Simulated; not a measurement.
# Single-point calculation of Sr₃C

- system: Sr₃C (I4/mmm, 4 atoms in the cell)
- method: DFT PBE, scalar-relativistic, plane waves, PAW, spin-polarised

The structure was built on a prototype by a generator; it need not be a known phase. It belongs to a series of runs on one base structure; here: TiAl3 (D0_22) type (I4/mmm, No. 139). Figures and captions count atoms from 1; the log counts them from 0 in places.

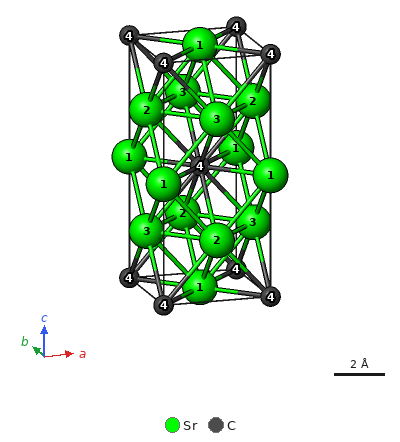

The structure (ball-and-stick view of the cell 2 times as large as that of the calculation, set on its symmetry axes, seen slightly off an axis; atoms are numbered from 1 in the order of the input). Near neighbours in the crystal (not all of them lie inside the picture): Sr has 4 C at 3.22 to 3.42 Å and 8 Sr at 3.22 to 3.42 Å; C has 12 Sr at 3.22 to 3.42 Å.

### Results in brief

| quantity | value |
| --- | --- |
| outcome | converged |
| space group (tolerance 0.01 Å) | I4/mmm (139) |
| electrons treated | 34 |
| free energy | −10878.4933 eV |
| Fermi energy | 9.118 eV |
| gap on the k-point mesh | none (metallic) |
| net moment of the cell | 0.00 μB |
| integrated absolute moment | 0.00 μB |
| pressure | 2.77 GPa |
| largest force (length of the vector) | under 0.001 eV/Å |
| hardware | 1 thread of Intel Xeon (Sapphire Rapids), 176 GiB of memory available, shared host |
| wall time | 13 s |
| peak memory | 0.48 GiB |

### Remarks

Warnings of the run: some starting moments were not kept.

### The input
```yaml
crystal:
  lattice:
    - [-2.2790912179, 2.2790912179, 5.0909570063]
    - [2.2790912179, -2.2790912179, 5.0909570063]
    - [2.2790912179, 2.2790912179, -5.0909570063]
  atoms:
    - { symbol: Sr, position: [0.5, 0.5, 0.0] }
    - { symbol: Sr, position: [0.25, 0.75, 0.5] }
    - { symbol: Sr, position: [0.75, 0.25, 0.5] }
    - { symbol: C, position: [0.0, 0.0, 0.0], spin: 1.0 }
basis:
  ecutwfc: 420
kpoints:
  mp_grid: { grid: [6, 6, 6] }
hamiltonian:
  xc: pbe
scf:
  occupations: { method: gaussian, width: 0.1 }
  lower_state_search: "off"
output:
  forces: true
  stress: true
  eigenvalues: true
  populations: true
magnetization:
  spin_polarized: true
```

Command:
```bash
dft run input.yaml --threads 1 --pin off --max-ram 2560MiB --backend cpu --events-out ev --progress --plain --runs-dir out
```

### What the program printed
```
Engine: dft, x86_64-unknown-linux-gnu
Pseudopotentials: kind: paw
Pseudopotential: Sr, paw, valence charge 10, recommended cutoff 420 eV (normal), Sr.paw
Pseudopotential: C, paw, valence charge 4, recommended cutoff 420 eV (normal), C.paw
Functional definition: PBE
  parameter kappa = 0.804
  parameter beta = 0.06672455060314922
  exchange = pbe_x(kappa = kappa, mu = beta*pi^2/3)
  correlation = pbe_c(beta = beta)
Crystal: 4 atoms, lattice volume = 105.775 Å³
Basis set: ecut = 420 eV, 2057 PW (Γ), exchange–correlation on 90×90×90 points (8 copies of the dense FFT grid, shifted against one another)
Bands: 22, of which v1, the nominal top of the filled ones, is band 17 counted from 1 (16 counted from 0)
Symmetry: 16 space group operations
Space group: I4/mmm (ITA 139), of the structure as read, at distance tolerance 4.7e-5 Å
Magnetic group: BNS 139.531 (UNI 1191), of the structure as read, at distance tolerance 4.7e-5 Å
k-points: 30 of 216
Non-local potential: Sr, projectors of the file, l = 0: 3, l = 1: 2, l = 2: 2
Non-local potential: C, projectors of the file, l = 0: 2, l = 1: 2, l = 2: 1
PAW form: soft (Blöchl's): semilocal exchange-correlation on the pseudo side does not see the compensation charge
PAW one-centre angular grid: Sr, 110 points (default); XC on 64 Gauss nodes
PAW one-centre angular grid: C, 110 points (default); XC on 64 Gauss nodes
Initial density: superposition of atomic densities (chi_scale 0.1, normalization cell, long waves kept (reshape's long-wave potential 0.01 eV rms))
Starting moments: Σ|m| = 1 μB on 1 of 4 sites
Initial wavefunctions: pseudopotential atomic-orbital guess
Functional: x = pbe(κ = 0.804, μ = 0.2195149727645171), c = pbe(β = 0.06672455060314922)
SCF iter   1: F=—  HF=-10878.880665 eV  |F-HF|=—  |Δ(HF+E_count)|=         —  Δρ=3.03e-2 (↑3.03e-2 ↓1.58e-2)  dr2=4.90e0  dr2_m=6.65e-2  M=0.637 μB ∫|m|=0.698 μB  β_m=0.30  ethr=3.10e-3  ⟨swp⟩=10.7  Hψ=7972  notcnv=0
preconditioner: auto → Kerker (q_TF=auto, 2.258 Å⁻¹)  [metal: Δε(μ)=0.018 eV  Ē_g=3.622 eV  σ=0.100 eV  W_gap=0.10  n_scr=14 (ndim 8)  ℏωp=11.4 eV  f_vac=0.000  D(μ)=4.82/eV (n_scr^D=36)]
spin=Collinear: Kerker preconditioning applied to the charge; magnetization (m = ρ↑ − ρ↓) channel mixes plain (no charge-response kernel on spin).
SCF iter   2: F=—  HF=-10878.393612 eV  |F-HF|=—  |Δ(HF+E_count)|=   4.87e-1  Δρ=1.46e-2 (↑1.46e-2 ↓8.41e-3)  dr2=5.11e-1  dr2_m=5.90e-2  M=0.278 μB ∫|m|=0.582 μB  β_m=0.30  ethr=3.10e-3  ⟨swp⟩=2.5  Hψ=2339  notcnv=0  defer=3
SCF iter   3: F=—  HF=-10878.407458 eV  |F-HF|=—  |Δ(HF+E_count)|=   1.38e-2  Δρ=8.94e-3 (↑8.47e-3 ↓8.94e-3)  dr2=1.66e-1  dr2_m=4.33e-2  M=0.195 μB ∫|m|=0.515 μB  β_m=0.30  ethr=1.50e-3  ⟨swp⟩=1.9  Hψ=1566  notcnv=0  defer=5
SCF iter   4: F=—  HF=-10878.431892 eV  |F-HF|=—  |Δ(HF+E_count)|=   2.44e-2  Δρ=6.05e-3 (↑6.05e-3 ↓5.63e-3)  dr2=5.01e-3  dr2_m=3.10e-2  M=0.148 μB ∫|m|=0.444 μB  β_m=0.30  ethr=4.88e-4  ⟨swp⟩=2.3  Hψ=2150  notcnv=0  defer=12
SCF iter   5: F=—  HF=-10878.450776 eV  |F-HF|=—  |Δ(HF+E_count)|=   1.89e-2  Δρ=4.90e-3 (↑4.90e-3 ↓4.90e-3)  dr2=2.68e-3  dr2_m=2.23e-2  M=0.121 μB ∫|m|=0.391 μB  β_m=0.30  ethr=1.47e-5  ⟨swp⟩=2.7  Hψ=2200  notcnv=0  defer=12
SCF iter   6: F=—  HF=-10878.463655 eV  |F-HF|=—  |Δ(HF+E_count)|=   1.29e-2  Δρ=4.27e-3 (↑4.27e-3 ↓3.88e-3)  dr2=4.45e-4  dr2_m=1.61e-2  M=0.098 μB ∫|m|=0.344 μB  β_m=0.30  ethr=7.88e-6  ⟨swp⟩=2.0  Hψ=1623  notcnv=0  defer=12
SCF iter   7: F=—  HF=-10878.471517 eV  |F-HF|=—  |Δ(HF+E_count)|=   7.86e-3  Δρ=3.53e-3 (↑3.42e-3 ↓3.53e-3)  dr2=1.53e-4  dr2_m=1.17e-2  M=0.080 μB ∫|m|=0.301 μB  β_m=0.30  ethr=1.31e-6  ⟨swp⟩=2.5  Hψ=1770  notcnv=0  defer=12
SCF iter   8: F=—  HF=-10878.477167 eV  |F-HF|=—  |Δ(HF+E_count)|=   5.65e-3  Δρ=3.06e-3 (↑3.06e-3 ↓2.88e-3)  dr2=7.72e-5  dr2_m=8.55e-3  M=0.066 μB ∫|m|=0.264 μB  β_m=0.30  ethr=4.50e-7  ⟨swp⟩=3.5  Hψ=2371  notcnv=0  defer=12
SCF iter   9: F=—  HF=-10878.481384 eV  |F-HF|=—  |Δ(HF+E_count)|=   4.22e-3  Δρ=2.56e-3 (↑2.56e-3 ↓2.54e-3)  dr2=6.38e-6  dr2_m=6.30e-3  M=0.054 μB ∫|m|=0.232 μB  β_m=0.30  ethr=2.27e-7  ⟨swp⟩=3.0  Hψ=1832  notcnv=0  defer=12
Mixer restart at iter 9: flushing history
spin-set hold released at iteration 9 (site moments contracting): the magnetisation degrees of freedom join the quasi-Newton model from the next iteration; the mixer history was flushed
SCF iter  10: F=—  HF=-10878.484379 eV  |F-HF|=—  |Δ(HF+E_count)|=   2.99e-3  Δρ=2.20e-3 (↑2.20e-3 ↓2.19e-3)  dr2=8.94e-6  dr2_m=4.67e-3  M=0.045 μB ∫|m|=0.203 μB  β_m=0.35  ethr=1.88e-8  ⟨swp⟩=4.0  Hψ=2605  notcnv=0  defer=11
SCF iter  11: F=—  HF=-10878.491150 eV  |F-HF|=—  |Δ(HF+E_count)|=   6.77e-3  Δρ=1.05e-3 (↑1.05e-3 ↓1.00e-3)  dr2=5.15e-6  dr2_m=1.02e-3  M=0.019 μB ∫|m|=0.102 μB  β_m=0.74  ethr=1.88e-8  ⟨swp⟩=5.2  Hψ=3198  notcnv=0  defer=11
SCF iter  12: F=—  HF=-10878.493218 eV  |F-HF|=—  |Δ(HF+E_count)|=   2.07e-3  Δρ=1.18e-4 (↑7.27e-5 ↓1.18e-4)  dr2=1.77e-5  dr2_m=6.82e-6  M=0.000 μB ∫|m|=0.010 μB  β_m=0.81  ethr=1.51e-8  ⟨swp⟩=5.7  Hψ=3841  notcnv=0  defer=10
SCF iter  13: F=—  HF=-10878.493247 eV  |F-HF|=—  |Δ(HF+E_count)|=   2.90e-5  Δρ=6.70e-5 (↑6.70e-5 ↓4.03e-5)  dr2=1.19e-5  dr2_m=1.77e-6  M=0.000 μB ∫|m|=0.005 μB  β_m=0.78  ethr=1.51e-8  ⟨swp⟩=2.5  Hψ=2323  notcnv=0  defer=10
SCF iter  14: F=—  HF=-10878.493255 eV  |F-HF|=—  |Δ(HF+E_count)|=   7.42e-6  Δρ=1.55e-5 (↑1.50e-5 ↓1.55e-5)  dr2=1.95e-8  dr2_m=2.22e-7  M=0.000 μB ∫|m|=0.002 μB  β_m=0.89  ethr=1.51e-8  ⟨swp⟩=2.9  Hψ=2323  notcnv=0  defer=10
iter 15 did not close the SCF: its close was put off for a magnetic moment that had not settled (scf_convergence_deferred on its scf_iter line)
SCF iter  15: F=-10878.493255 eV  HF=-10878.493255 eV  |F-HF|=4.02e-8  |Δ(HF+E_count)|=   7.65e-7  Δρ=5.05e-6 (↑4.39e-6 ↓5.05e-6)  dr2=1.05e-8  dr2_m=2.09e-8  M=0.000 μB ∫|m|=0.000 μB  β_m=0.95  ethr=5.74e-11  ⟨swp⟩=10.0  Hψ=6983  notcnv=0
iter 16 did not close the SCF: its close was put off for a magnetic moment that had not settled (scf_convergence_deferred on its scf_iter line)
SCF iter  16: F=-10878.493255 eV  HF=-10878.493255 eV  |F-HF|=1.92e-9  |Δ(HF+E_count)|=   8.46e-8  Δρ=7.64e-7 (↑7.64e-7 ↓7.05e-7)  dr2=1.19e-10  dr2_m=5.08e-10  M=0.000 μB ∫|m|=0.000 μB  β_m=0.97  ethr=3.08e-11  ⟨swp⟩=2.2  Hψ=4888  notcnv=0
SCF iter  17: F=-10878.493255 eV  HF=-10878.493255 eV  |F-HF|=6.18e-11  |Δ(HF+E_count)|=   3.42e-9  Δρ=1.44e-7 (↑1.44e-7 ↓1.09e-7)  dr2=1.21e-11  dr2_m=1.40e-11  M=0.000 μB ∫|m|=0.000 μB  ethr=1.00e-12  ⟨swp⟩=1.0  Hψ=4046  notcnv=0
WARN: the starting moments were not kept: the SCF closed with an absolute magnetisation of 1.7e-5 μB, where they sum to 1 μB in size (1 site). That is at most 0.1 of that sum. Measured as dr2_m measures the in/out step, that magnetisation stands 2.5e-11 eV from none, at or under the dr2_threshold of 1.0e-7 eV: it is no larger than a step whose dr2_m would equal this threshold. The system may hold no moment; this SCF shows only that its start led to no more than that. To try another start: raise the starting moments (crystal.atoms[].spin, magnetization.per_species, magnetization.initial_magnetization, or on a non-collinear deck that types none of these the spinor_matrix: blocks that start its atoms; where the total moment is fixed, keep their sum and leave initial_magnetization as it is; typed ones take the place of any that the run laid by itself, positive ones on a crystal's lanthanoids without a Hubbard term where scf.initial_density.shell_occupations: [] is typed) or, if the notice of its spin-set hold's release reads "site moments contracting" or "site moments show no strong build", lengthen the hold (scf.mixing.spin_hold: { on: { confirm: 4 } }). Each may lead to a state that holds a moment. A second SCF, from the converged charge density, with the starting moments and any scf.initial_density.shell_occupations laid on it anew, would have followed, and was not run: the deck does not ask for one (magnetization.retry_lost_moments is false, the default). To let it run, set magnetization.retry_lost_moments: true and run the deck again, where that key's refused combinations let it; where memory then withholds it, that run's warning says so.
SCF 1 converged in 17 iterations: F = -10878.493255 eV  dr2 = 1.21e-11
  greatest PAW one-centre occupation: 0.988 electrons in one spin orbital (limit 2), on the Sr atom at site 0 (counted from 0), in its partial waves of l = 0
```

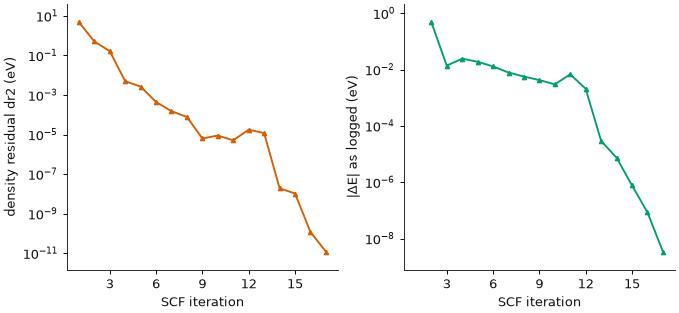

Convergence of the self-consistent field: density residual dr2 and size of the energy change against the SCF iteration. The residual comes down, with one marked jump up, by a factor of about 3, at step 12.

```
SCF converged after 17 iterations
Magnetization: 0.0000 μB (17.0000 up, 17.0000 down)
Absolute magnetization: 0.0000 μB (∫|ρ↑−ρ↓|, with the PAW one-centre terms)
Spin contamination: 0.0000 ħ² per cell (⟨S²⟩ above its minimum at these occupations)
Per-site moments (μB) at R_I (Å): [(1.5843847899698297e-6, 1.329537705473833), (1.13518182845396e-6, 1.3295377054738327), (1.1351818284592578e-6, 1.3295377054738327), (-6.4536440985508315e-6, 1.329537705473833)]
Free energy (F): -10878.493255 eV
Harris-Foulkes:  -10878.493255 eV  (|F-HF|=6.18e-11)
Internal energy: -10878.485548 eV  (E = F + TS)
E sigma→0 (E₀):  -10878.489402 eV
Entropy (-TS):   -0.007707 eV (-1.927 meV/atom)
Fermi energy:    9.117756 eV
--- Per-component energies (eV) ---
  E_band       = -253.348936
  E_kinetic    = 817.836035
  E_local      = -1909.374531  (includes V_loc(G=0)·N_el)
  E_nonlocal   = 632.911117
  E_hartree    = 437.429479
  E_xc         = -566.242726
  E_vxc        = -543.603332  (∫ρ·V_xc dr)
  E_paw        = -8181.635203  (= ΣΔE_a)
  E_vpaw       = -125.977203  (= ΣTr[D̂ρ^β])
  E_aug_tail   = -0.000000  (compensation charges beyond the density's cutoff)
  E_ewald      = -2109.409719
  E_smearing   = -0.007707  (= −TS)
  E_closure    = 0.000000  (closes the sum)
  Σ components = -10878.493255   (vs F -10878.493255, Δ=0.00e0)
--- Forces (eV/Å), atoms counted from 1 ---
  atom   1  Sr     0.00000000    -0.00000000     0.00000000
  atom   2  Sr    -0.00000000     0.00000000     0.00000000
  atom   3  Sr     0.00000000    -0.00000000    -0.00000000
  atom   4  C      0.00000000    -0.00000000     0.00000000
  max |Σ_I F_I| component: 9.71e-17 eV/Å
--- Stress (GPa, compression-positive) ---
        3.691855      -0.000000      -0.000000
       -0.000000       3.691855      -0.000000
       -0.000000      -0.000000       0.930739
  P = ⅓ Tr σ = 2.7715 GPa (27.715 kbar)
--- Band table (eV; the first three rows and the last of 60) ---
  k-point 0 ↑: bands = ["-27.0722", "-26.7741", "-26.3390", "-9.5802", "-9.5802", "-9.4633", "-8.7841", "-8.6035", "-8.6035", "-8.2738", "-8.2738", "-8.2386", "0.8224", "6.7564", "7.4083", "8.6272", "8.6272", "9.5361", "9.7772", "9.9476", "11.0239", "11.7734"]
  k-point 1 ↑: bands = ["-27.0337", "-26.8092", "-26.3415", "-9.6995", "-9.3283", "-9.3030", "-8.9202", "-8.8896", "-8.5296", "-8.3560", "-8.2677", "-8.2277", "0.9848", "6.9366", "7.7454", "8.1846", "8.5943", "9.7553", "9.9961", "10.8582", "10.9889", "11.4477"]
  k-point 2 ↑: bands = ["-26.9540", "-26.8781", "-26.3481", "-9.8582", "-9.5033", "-9.1043", "-9.0919", "-8.7069", "-8.4315", "-8.4096", "-8.3694", "-8.1717", "1.1533", "7.0402", "8.0734", "8.5536", "9.0417", "9.5508", "9.9020", "10.3398", "11.3493", "11.4746"]
  k-point 29 ↓: bands = ["-27.0569", "-26.7745", "-26.3570", "-9.6330", "-9.6330", "-9.1325", "-8.7674", "-8.6371", "-8.5101", "-8.5101", "-8.3009", "-8.3009", "1.0556", "6.3462", "7.4688", "9.2353", "9.2353", "9.5834", "9.5834", "9.6251", "9.7551", "9.9391"]
--- Löwdin populations: 4 sites ---
  site symbol       q [e]    m [muB]
     0     Sr      8.8433     0.0000
     1     Sr      8.7237     0.0000
     2     Sr      8.7237     0.0000
     3      C      5.6836    -0.0000
  spilling = 0.059578 (of n_electrons = 34.000000)
```
